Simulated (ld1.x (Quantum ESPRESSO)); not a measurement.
# Pseudopotential generation for I: TM, PBEsol

Aim: build the potential from the settings below, then test how well it stands in for the atom: other configurations, scattering, ghost states and the plane-wave cutoff that it needs.

Method: ld1.x (Quantum ESPRESSO) 7.5, PBEsol, scalar-relativistic.

## (1) The atom and the settings

Typed settings, in words:

```
element                 : iodine (I, Z = 53)
type                    : norm-conserving Troullier–Martins (Kleinman–Bylander form)
frozen core             : [Kr]
valence charge          : 17
reference configuration : 4d10 5s2 5p5
partial waves           : 5s (bound): rc 1.50 bohr; 5p (bound): rc 1.65 bohr; 4f channel at -0.1 Ry: rc 1.30 bohr; 4d (bound): rc 0.90 bohr
local potential         : the d channel
core correction         : not asked for
```

An earlier all-electron run gives the scale for the radii.

All-electron outer shells of the reference configuration (PBEsol, scalar-relativistic, ld1.x):

```csv
shell,level (eV),outermost node (bohr),outermost maximum (bohr)
4s,-180.33,0.37,0.68
4p,-127.38,0.37,0.72
4d,-50.21,0.35,0.78
5s,-17.45,0.88,1.70
5p,-7.10,0.96,2.02
```

## (2) Generating the potential

The input, I.in:

```
 &input
   title='I', zed=53., rel=1, dft='PBESOL', iswitch=3,
   config='[Kr] 4d10 4f-2 5s2 5p5',
   nld=4, rlderiv=1.80, eminld=-6.0, emaxld=5.0, deld=0.02
 /
 &inputp
   pseudotype=2, tm=.true., lloc=2,
   nlcc=.false.,
   file_pseudopw='I.UPF', file_wfcaegen='ae.wfc', file_wfcncgen='nc.wfc', file_beta='beta', file_chi='chi'
 /
4
5S  1  0   2.00   0.00  1.50  1.50  0.0
5P  2  1   5.00   0.00  1.65  1.65  0.0
4F  4  3  -2.00  -0.10  1.30  1.30  0.0
4D  3  2  10.00   0.00  0.90  0.90  0.0
 &test
   configts(1)='4d10 5s2 5p5'
 /
```

Command:

```
$ ld1.x < I.in > I.out
```

Output in I.out (without the banner and most projector matrices):

```text
     Program LD1 v.7.5
     --------------------------- All-electron run ----------------------------

     I
     scalar relativistic calculation

     atomic number is 53.00
     dft =PBESOL   lsd =0 sic =0 latt =0  beta=0.20 tr2=1.0E-14
     Exchange-correlation= PBESOL
                           (   1   4  10   8   0   0   0)
     mesh =1247 r(mesh) =  99.95380 a.u. xmin = -7.00 dx = 0.01250
     1 Ry =  13.60569312 eV, c = 137.03599908

     n l     nl                  e(Ry)          e(Ha)          e(eV)
     1 0     1S 1( 2.00)     -2423.1522     -1211.5761    -32968.6655
     2 0     2S 1( 2.00)      -374.4034      -187.2017     -5094.0174
     2 1     2P 1( 6.00)      -336.0910      -168.0455     -4572.7508
     3 0     3S 1( 2.00)       -75.5480       -37.7740     -1027.8832
     3 1     3P 1( 6.00)       -63.1349       -31.5674      -858.9936
     4 0     4S 1( 2.00)       -13.2540        -6.6270      -180.3301
     4 1     4P 1( 6.00)        -9.3621        -4.6811      -127.3785
     3 2     3D 1(10.00)       -44.5332       -22.2666      -605.9049
     4 2     4D 1(10.00)        -3.6904        -1.8452       -50.2098
     5 0     5S 1( 2.00)        -1.2824        -0.6412       -17.4481
     5 1     5P 1( 5.00)        -0.5217        -0.2608        -7.0974

     final scf error:  6.9E-15 reached in  24 iterations

     Etot =  -14226.855743 Ry,   -7113.427871 Ha, -193566.233338 eV

     Ekin =   14932.528507 Ry,    7466.264254 Ha,  203167.400422 eV
     Encl =  -34430.723132 Ry,  -17215.361566 Ha, -468453.852935 eV
     Eh   =    5627.370299 Ry,    2813.685150 Ha,   76564.273384 eV
     Exc  =    -356.031418 Ry,    -178.015709 Ha,   -4844.054210 eV

     normalization and overlap integrals

     s(1S/1S) =  1.000000  <r> =   0.0272  <r2> =    0.0010  r(max) =   0.0175
     s(2S/2S) =  1.000000  <r> =   0.1172  <r2> =    0.0162  r(max) =   0.0995
     s(2P/2P) =  1.000000  <r> =   0.1025  <r2> =    0.0128  r(max) =   0.0794
     s(3S/3S) =  1.000000  <r> =   0.3143  <r2> =    0.1129  r(max) =   0.2843
     s(3P/3P) =  1.000000  <r> =   0.3123  <r2> =    0.1131  r(max) =   0.2807
     s(4S/4S) =  1.000000  <r> =   0.7401  <r2> =    0.6189  r(max) =   0.6820
     s(4P/4P) =  1.000000  <r> =   0.7922  <r2> =    0.7153  r(max) =   0.7169
     s(3D/3D) =  1.000000  <r> =   0.2887  <r2> =    0.0986  r(max) =   0.2327
     s(4D/4D) =  1.000000  <r> =   0.9219  <r2> =    0.9959  r(max) =   0.7825
     s(5S/5S) =  1.000000  <r> =   1.9635  <r2> =    4.3733  r(max) =   1.6984
     s(5P/5P) =  1.000000  <r> =   2.4695  <r2> =    7.0537  r(max) =   2.0233

     ------------------------ End of All-electron run ------------------------

     --------------------- Generating NC pseudopotential ---------------------

      Generating local pot.: lloc=2, matching radius rcloc =   0.9000

      Wfc   5S  rcut= 1.499  Using Troullier-Martins method

      Wfc   5P  rcut= 1.657  Using Troullier-Martins method

      Wfc   4F  rcut= 1.290  Using Troullier-Martins method

     ------------------- End of pseudopotential generation -------------------

     [... the all-electron block is printed once more ...]


     Computing logarithmic derivative in   1.79675
     Message from routine run_pseudo:
     Warning: convergence not achieved
     Computing logarithmic derivative in   1.79675
     Computing the partial wave expansion
     R is outside the sphere for l=    0 j= 0.00
     R is outside the sphere for l=    1 j= 0.00
       no projector for channel:   2
     R is outside the sphere for l=    3 j= 0.00

     ---------------------- Testing the pseudopotential ----------------------

     I
     scalar relativistic calculation

     atomic number is 53.00   valence charge is 17.00
     dft =PBESOL   lsd =0 sic =0 latt =0  beta=0.20 tr2=1.0E-14
     mesh =1247 r(mesh) =  99.95380 xmin = -7.00 dx = 0.01250

     n l     nl             e AE (Ry)        e PS (Ry)    De AE-PS (Ry)
     3 2     4D   1(10.00)       -3.69035       -3.69038        0.00003
     1 0     5S   1( 2.00)       -1.28241       -1.28242        0.00000
     2 1     5P   1( 5.00)       -0.52165       -0.52164       -0.00001

     eps = 9.8E-12  iter =201

     Etot =  -14226.855743 Ry,   -7113.427871 Ha, -193566.233338 eV
     Etotps =  -219.359246 Ry,    -109.679623 Ha,   -2984.534579 eV

     Ekin =     143.691201 Ry,      71.845600 Ha,    1955.018385 eV
     Encl =    -532.974215 Ry,    -266.487107 Ha,   -7251.483608 eV
     Ehrt =     183.935609 Ry,      91.967805 Ha,    2502.571451 eV
     Ecxc =     -21.552766 Ry,     -10.776383 Ha,    -293.240324 eV
     Epseu=       7.540925 Ry,       3.770463 Ha,     102.599517 eV

     ---------------------- End of pseudopotential test ----------------------
```

It took 3 s on 1 thread of Neoverse-V2, shared host. (Generation and the later configuration tests together.)

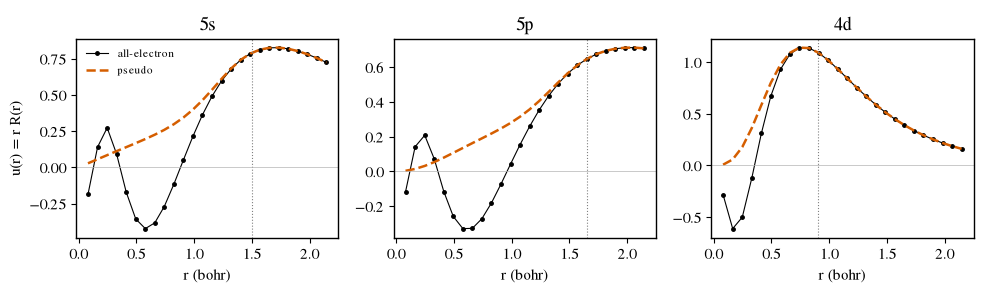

All-electron and pseudo partial waves (5s, 5p, 4d), with the matching radii dotted. The curves join 26 sampled radii, too few to resolve the innermost nodes.

## (3) Transferability test

The input, I.test.in:

```
 &input
   title='I', zed=53., rel=1, dft='PBESOL', iswitch=2,
   config='[Kr] 4d10 4f-2 5s2 5p5'
 /
 &test
   file_pseudo='I.UPF', nconf=8,
   configts(1)='4d10 5s2 5p5',
   configts(2)='4d10 5s2 5p4',
   configts(3)='4d10 5s2 5p3',
   configts(4)='4d10 5s2 5p2',
   configts(5)='4d10 5s2 5p1',
   configts(6)='4d9 5s2 5p5',
   configts(7)='4d10 5s2 5p5.3',
   configts(8)='4d10 5s1 5p6'
 /
```

Command:

```
$ ld1.x < I.test.in > I.test.out
```

I.test.out, the pseudopotential blocks, each with the warnings that came before it:

```text
     Warning: convergence not achieved
     ---------------------- Testing the pseudopotential ----------------------

     I
     scalar relativistic calculation

     atomic number is 53.00   valence charge is 17.00
     dft =PBESOL   lsd =0 sic =0 latt =0  beta=0.20 tr2=1.0E-14
     mesh =1247 r(mesh) =  99.95380 xmin = -7.00 dx = 0.01250

     n l     nl             e AE (Ry)        e PS (Ry)    De AE-PS (Ry)
     3 2     4D   1(10.00)       -3.69035       -3.69038        0.00003
     1 0     5S   1( 2.00)       -1.28241       -1.28242        0.00000
     2 1     5P   1( 5.00)       -0.52165       -0.52164       -0.00001

     eps = 3.9E-11  iter =201

     Etot =  -14226.855743 Ry,   -7113.427871 Ha, -193566.233339 eV
     Etotps =  -219.359246 Ry,    -109.679623 Ha,   -2984.534579 eV

     Ekin =     143.691201 Ry,      71.845600 Ha,    1955.018385 eV
     Encl =    -532.974215 Ry,    -266.487107 Ha,   -7251.483608 eV
     Ehrt =     183.935609 Ry,      91.967805 Ha,    2502.571451 eV
     Ecxc =     -21.552766 Ry,     -10.776383 Ha,    -293.240324 eV
     Epseu=       7.540925 Ry,       3.770463 Ha,     102.599517 eV

     ---------------------- End of pseudopotential test ----------------------

     Warning: convergence not achieved
     ---------------------- Testing the pseudopotential ----------------------

     I
     [...]
     n l     nl             e AE (Ry)        e PS (Ry)    De AE-PS (Ry)
     3 2     4D   1(10.00)       -4.39184       -4.38845       -0.00339
     1 0     5S   1( 2.00)       -1.93353       -1.93312       -0.00042
     2 1     5P   1( 4.00)       -1.13018       -1.12998       -0.00020

     eps = 7.7E-12  iter =201

     Etot =  -14226.036179 Ry,   -7113.018090 Ha, -193555.082609 eV
     Etotps =  -218.539544 Ry,    -109.269772 Ha,   -2973.381970 eV
     dEtot_ae =       0.819563 Ry
     dEtot_ps =       0.819702 Ry,   Delta E=      -0.000138 Ry

     [...]
     ---------------------- End of pseudopotential test ----------------------

     Warning: convergence not achieved
     ---------------------- Testing the pseudopotential ----------------------

     I
     [...]
     n l     nl             e AE (Ry)        e PS (Ry)    De AE-PS (Ry)
     3 2     4D   1(10.00)       -5.18416       -5.17495       -0.00921  !
     1 0     5S   1( 2.00)       -2.65186       -2.65072       -0.00114
     2 1     5P   1( 3.00)       -1.80279       -1.80217       -0.00063

     eps = 1.6E-11  iter =201

     Etot =  -14224.574753 Ry,   -7112.287377 Ha, -193535.198896 eV
     Etotps =  -217.078099 Ry,    -108.539050 Ha,   -2953.498003 eV
     dEtot_ae =       2.280989 Ry
     dEtot_ps =       2.281146 Ry,   Delta E=      -0.000157 Ry

     [...]
     ---------------------- End of pseudopotential test ----------------------

     Warning: convergence not achieved
     ---------------------- Testing the pseudopotential ----------------------

     I
     [...]
     n l     nl             e AE (Ry)        e PS (Ry)    De AE-PS (Ry)
     3 2     4D   1(10.00)       -6.05132       -6.03358       -0.01774  !
     1 0     5S   1( 2.00)       -3.42221       -3.41998       -0.00223
     2 1     5P   1( 2.00)       -2.52540       -2.52401       -0.00139

     eps = 1.6E-11  iter =201

     Etot =  -14222.414945 Ry,   -7111.207473 Ha, -193505.813214 eV
     Etotps =  -214.918675 Ry,    -107.459337 Ha,   -2924.117532 eV
     dEtot_ae =       4.440797 Ry
     dEtot_ps =       4.440571 Ry,   Delta E=       0.000226 Ry

     [...]
     ---------------------- End of pseudopotential test ----------------------

     ---------------------- Testing the pseudopotential ----------------------

     I
     [...]
     n l     nl             e AE (Ry)        e PS (Ry)    De AE-PS (Ry)
     3 2     4D   1(10.00)       -6.98315       -6.95388       -0.02927  !
     1 0     5S   1( 2.00)       -4.23395       -4.23015       -0.00380
     2 1     5P   1( 1.00)       -3.28763       -3.28490       -0.00272

     eps = 5.8E-15  iter = 63

     Etot =  -14219.512137 Ry,   -7109.756068 Ha, -193466.318488 eV
     Etotps =  -212.017051 Ry,    -106.008526 Ha,   -2884.638937 eV
     dEtot_ae =       7.343606 Ry
     dEtot_ps =       7.342194 Ry,   Delta E=       0.001412 Ry

     [...]
     ---------------------- End of pseudopotential test ----------------------

     Warning: convergence not achieved
     ---------------------- Testing the pseudopotential ----------------------

     I
     [...]
     n l     nl             e AE (Ry)        e PS (Ry)    De AE-PS (Ry)
     3 2     4D   1( 9.00)       -4.89000       -4.92499        0.03499  !
     1 0     5S   1( 2.00)       -2.09185       -2.09082       -0.00103
     2 1     5P   1( 5.00)       -1.23507       -1.22981       -0.00525  !

     eps = 9.6E-12  iter =201

     Etot =  -14222.579334 Ry,   -7111.289667 Ha, -193508.049836 eV
     Etotps =  -215.063611 Ry,    -107.531805 Ha,   -2926.089487 eV
     dEtot_ae =       4.276409 Ry
     dEtot_ps =       4.295635 Ry,   Delta E=      -0.019226 Ry

     [...]
     ---------------------- End of pseudopotential test ----------------------

     Warning: convergence not achieved
     ---------------------- Testing the pseudopotential ----------------------

     I
     [...]
     n l     nl             e AE (Ry)        e PS (Ry)    De AE-PS (Ry)
     3 2     4D   1(10.00)       -3.50157       -3.50220        0.00063
     1 0     5S   1( 2.00)       -1.10389       -1.10397        0.00008
     2 1     5P   1( 5.30)       -0.35491       -0.35493        0.00002

     eps = 6.8E-12  iter =201

     Etot =  -14226.986977 Ry,   -7113.493489 Ha, -193568.018880 eV
     Etotps =  -219.490522 Ry,    -109.745261 Ha,   -2986.320685 eV
     dEtot_ae =      -0.131235 Ry
     dEtot_ps =      -0.131276 Ry,   Delta E=       0.000042 Ry

     [...]
     ---------------------- End of pseudopotential test ----------------------

     Warning: convergence not achieved
     ---------------------- Testing the pseudopotential ----------------------

     I
     [...]
     n l     nl             e AE (Ry)        e PS (Ry)    De AE-PS (Ry)
     3 2     4D   1(10.00)       -3.78644       -3.78862        0.00218
     1 0     5S   1( 1.00)       -1.33546       -1.33533       -0.00013
     2 1     5P   1( 6.00)       -0.56078       -0.56061       -0.00017

     eps = 7.7E-12  iter =201

     Etot =  -14226.087998 Ry,   -7113.043999 Ha, -193555.787637 eV
     Etotps =  -218.591440 Ry,    -109.295720 Ha,   -2974.088057 eV
     dEtot_ae =       0.767745 Ry
     dEtot_ps =       0.767805 Ry,   Delta E=      -0.000060 Ry

     [...]
     ---------------------- End of pseudopotential test ----------------------
```

The tests as a table, with energies relative to 4d10 5s2 5p5. A star marks tests that logged a warning.

| valence configuration | charge | ΔE all-electron (eV) | error AE − PS (meV) |
| --- | --- | --- | --- |
| 4d10 5s2 5p4 * | +1 | 11.151 | -1.9 |
| 4d10 5s2 5p3 * | +2 | 31.034 | -2.1 |
| 4d10 5s2 5p2 * | +3 | 60.420 | +3.1 |
| 4d10 5s2 5p1 | +4 | 99.915 | +19 |
| 4d9 5s2 5p5 * | +1 | 58.184 | -262 |
| 4d10 5s2 5p5.3 * | -0.3 | -1.786 | +0.6 |
| 4d10 5s1 5p6 * | 0 | 10.446 | -0.8 |

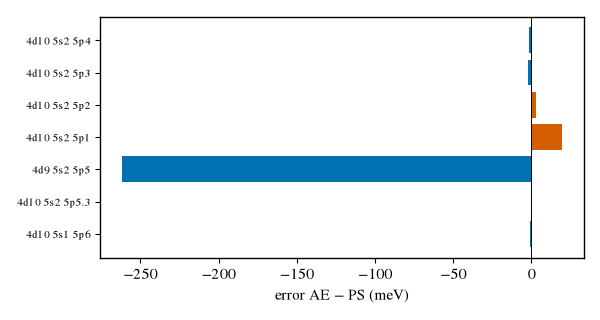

Error of the potential in each test configuration.

## (4) Scattering by logarithmic derivatives

Taken from the files of the generation run. The phase is arctan(r·u′/u) with u = r·R, unwrapped, with energies in Ry. A pole is an energy at which the radial function vanishes at the test radius. The pseudo phase is shifted by a multiple of π to meet the all-electron one at the reference energy. Levels narrower than the energy grid can be missing from the poles. The last column is the largest difference on the grid between −1 and +1 Ry.

| channel | radius (bohr) | reference (Ry) | poles AE | poles PS | window around the reference with phases within 0.05 rad (Ry) | largest difference near zero (rad) |
| --- | --- | --- | --- | --- | --- | --- |
| s | 1.80 | -1.28 | 3.99 | 2.74 | below 2.3 | 0.023 |
| p | 1.80 | -0.52 | none | none | above -5.9 | 0.012 |
| d | 1.80 | -3.69 | -3.32 | -3.31 | the whole range | 0.001 |
| f | 1.80 | -0.10 | 3.25 | 3.31 | the whole range | 0.001 |

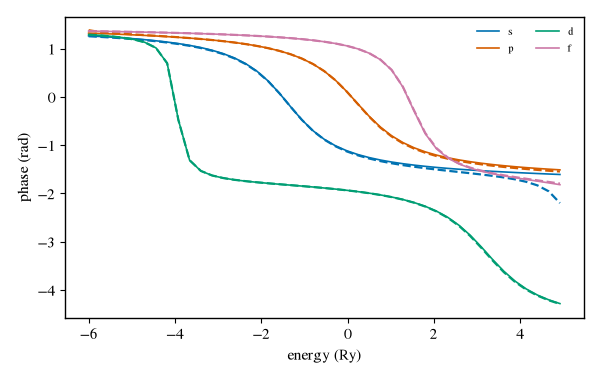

Phases by channel: all-electron solid, pseudo dashed.

## (5) Plane-wave convergence, by spherical Bessel functions

A separate test, outside the generator: the pseudo-atom's Hamiltonian at the reference potential is diagonalised in spherical Bessel functions j_l(qr) that vanish at 20 bohr, with q² up to the cutoff.

All-electron valence levels (Ry): 5s -1.2824, 5p -0.5216, 4d -3.6904. The lowest levels of each channel (Ry) by cutoff; the last column sums, over occupied levels, occupation times the distance from the level at 400 Ry. A positive value at high cutoff is not a bound level.

```tsv
cutoff (Ry)	s #1	s #2	p #1	p #2	f #1	d #1	Σ f·Δε (mRy)
8	-1.2121	-0.1175	-0.5004	0.0300	0.1157	-0.1482	35668.5
15	-5.3835	-1.2108	-0.5230	0.0295	0.1157	-0.7422	29631.7
21	-10.7696	-1.2477	-0.5373	0.0293	0.1157	-1.4370	22681.1
35	-16.0502	-1.2777	-3.4665	-0.5185	0.1157	-2.5473	11456.4
50	-17.6822	-1.2796	-5.4154	-0.5208	0.1157	-3.2743	4170.8
60	-17.9112	-1.2807	-5.8777	-0.5210	0.1157	-3.4707	2204.1
90	-18.0693	-1.2819	-6.2927	-0.5215	0.1157	-3.6675	230.7
120	-18.0822	-1.2823	-6.3498	-0.5216	0.1157	-3.6886	18.8
140	-18.0825	-1.2823	-6.3513	-0.5216	0.1157	-3.6901	2.8
160	-18.0835	-1.2824	-6.3514	-0.5216	0.1157	-3.6903	1.0
180	-18.0845	-1.2824	-6.3515	-0.5216	0.1157	-3.6903	0.9
230	-18.0849	-1.2824	-6.3517	-0.5216	0.1157	-3.6903	0.5
400	-18.0850	-1.2824	-6.3519	-0.5216	0.1157	-3.6904	0.0
```

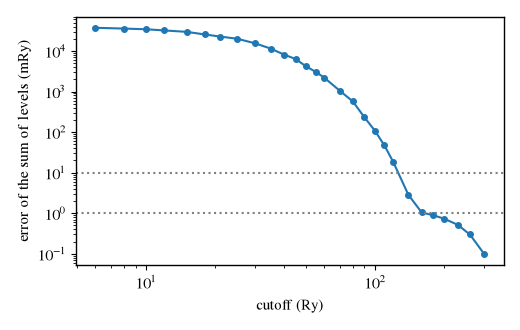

Occupation-weighted error of the valence levels against the cutoff; the dotted lines mark 10 and 1 mRy.

The sum stays within 10 mRy from 140 Ry and within 1 mRy from 180 Ry. The sum leaves out empty levels, which can need more. Ghost test: ghost states, bound below the all-electron valence or empty levels of the same l: s at -246.1 eV, p at -86.4 eV.

## (6) Results

| quantity | value |
| --- | --- |
| cutoffs for 10 and 1 mRy, occupied levels | 140 Ry and 180 Ry |
| bound ghosts | s at -246.06 eV, p at -86.42 eV |
| largest test error (AE − PS) | -262 meV, for 4d9 5s2 5p5 (one of 7 tests with a warning) |
| largest phase difference near zero energy, channels read | 0.023 rad |

In words: A bound ghost (s, p) makes it unfit for use: electrons can fall into a state that the atom doesn't have. The worst unpolarised test, 4d9 5s2 5p5, is off by 262 meV on 58.2 eV; by total energies transferability rates as poor. That test lies far up in energy; among those under 40 eV, nearer to bonding, the largest error is 2.1 meV. By its cutoff, 140 Ry for the looser tolerance, it is very hard. The slowest occupied level is 4d: taken alone it needs 140 Ry to come within 1 mRy, against 70 Ry for 5s. Near zero energy the phases of the channels with partial waves agree within 0.023 rad. All of this concerns the isolated atom, not yet a solid.
